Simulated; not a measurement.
# Formation energy of B_N in BN

B on an N site (B_N) in BN (P6₃mc), in a supercell of 128 atoms. The total energies were computed with r²SCAN. Zero on the horizontal axis is the valence edge.

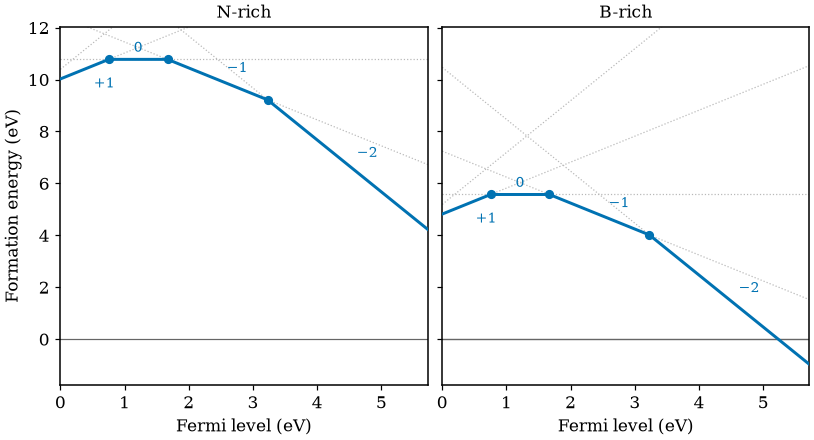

As the Fermi level rises through the gap, the lowest state goes +1 → 0 → −1 → −2. The transition levels are ε(+1/0) = 0.75 eV, ε(0/−1) = 1.67 eV and ε(−1/−2) = 3.23 eV, counted from the valence edge. Going from N-rich to B-rich conditions lowers all formation energies by 5.20 eV and leaves the transition levels where they are. Dotted lines continue the other charge states. Under B-rich conditions the energy falls below zero for some positions of the Fermi level, where the crystal would take up the defect by itself. Each limit is set by that element alone; where another compound of these elements is stable, the true range is narrower. Charge states from +2 to −2 were run. Charged states carry corrections for the periodic images and the potential's zero, of up to 1.34 eV. The gap is 5.72 eV in r²SCAN, as a rule still less than the measured one.

Wall times in the study that this comes from, which may hold more runs than are used here, all on 4 threads of Arm Neoverse V1, shared host:

| run | level | formula | atoms | charge | k-mesh | cutoff | runs | wall time |
| --- | --- | --- | --- | --- | --- | --- | --- | --- |
| relaxation of atoms | r2SCAN | B65N63 | 128 | -2 | 1×1×1 | 500 eV | 1 | 2.9 min |
| relaxation of atoms | r2SCAN, spin-polarised | B65N63 | 128 | -1 | 1×1×1 | 500 eV | 1 | 13 min |
| relaxation of atoms | r2SCAN | B65N63 | 128 | 0 | 1×1×1 | 500 eV | 1 | 6.4 min |
| relaxation of atoms | r2SCAN, spin-polarised | B65N63 | 128 | +1 | 1×1×1 | 500 eV | 1 | 18 min |
| relaxation of atoms | r2SCAN | B65N63 | 128 | +2 | 1×1×1 | 500 eV | 1 | 5.2 min |
| relaxation of atoms | r2SCAN | BN | 16 | 0 | 2×2×2 | 500 eV | 1 | 4.3 s |
| SCF and bands | r2SCAN | BN | 4 | 0 | 12×12×7 | 500 eV | 2 | 5.2 s each |
| SCF, from a saved state | r2SCAN | B65N63 | 128 | -2 | 2×2×2 | 500 eV | 1 | 3.9 min |
| SCF, from a saved state | r2SCAN | B65N63 | 128 | 0 | 2×2×2 | 500 eV | 5 | 2.5 to 3.9 min each |
| SCF and fields at the nuclei, from a saved state | r2SCAN, spin-polarised | B65N63 | 128 | -1 | 2×2×2 | 500 eV | 1 | 8.2 min |
| SCF and fields at the nuclei, from a saved state | r2SCAN, spin-polarised | B65N63 | 128 | +1 | 2×2×2 | 500 eV | 1 | 8.5 min |
| SCF, from a saved state | r2SCAN | B65N63 | 128 | +2 | 2×2×2 | 500 eV | 1 | 3.3 min |
| SCF | r2SCAN | BN | 16 | 0 | 4×4×4 | 500 eV | 1 | 5.8 s |
| place-levels (post-processing) | r2SCAN | B65N63 | 128 | 0 | – | – | 1 | 0.87 s |

Each time is that of one step. Some steps read the files of earlier runs, which need not all be listed here.
